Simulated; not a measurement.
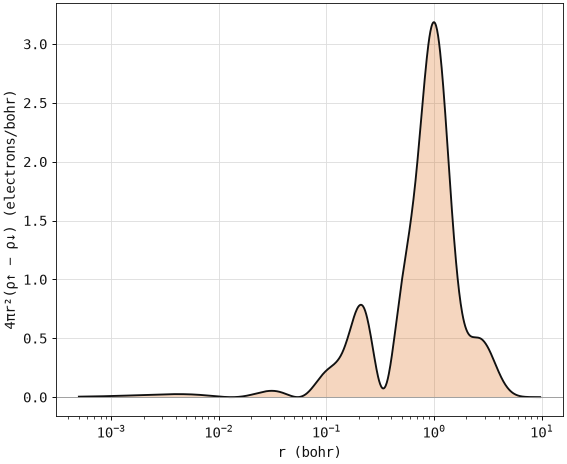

Fm²⁺ (Z = 100, 98 electrons); electrons: [Xe] 4f14 5d10 5f12 6s1 6p6 7s1 (high spin). Theory: scalar-relativistic Kohn-Sham, PBE, spin-polarised, spherical densities, finite nucleus (computed with the in-house radial solver).

The plot shows the radial spin density.

**What does the plot show?**

The curve integrates to 4 unpaired electrons, held by 5f (+2), 6s (+1) and 7s (+1). Its largest value, 3.19 electrons/bohr, lies near r = 1.0 bohr. Regions of the opposite sign are negligible.

Run time: the run behind this took 0.35 s on one thread (processor not recorded).
